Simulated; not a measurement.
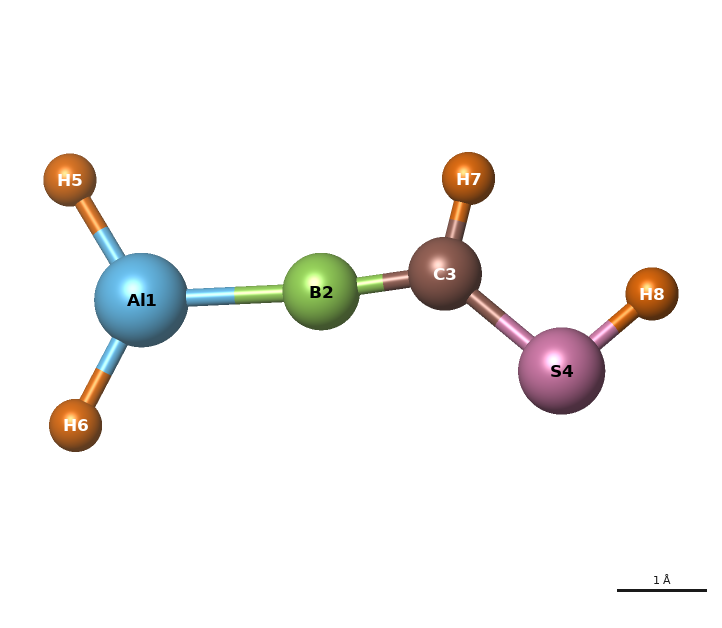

Orthographic view with a scale bar. Computed geometry: PBE-D4/def2-SVP optimisation. No frequency run is at hand to confirm it as a minimum.

Reconstruct the coordinates (Å) as seen: x to the right, y up, z towards the viewer, origin at the mean of the atomic positions.

```xyz
8
CH4AlBS
Al  -2.27  -0.12  -0.30
B   -0.23  -0.03   0.00
C    1.16   0.18   0.18
S    2.48  -0.92   0.54
H   -3.08   1.24  -0.57
H   -3.01  -1.54  -0.28
H    1.43   1.25   0.12
H    3.51  -0.05   0.31
```

Run time: the run behind this (8 atoms in its input) took 27 s of wall time on 2 threads of Arm Neoverse V1. The host was shared, and the program was a development build.
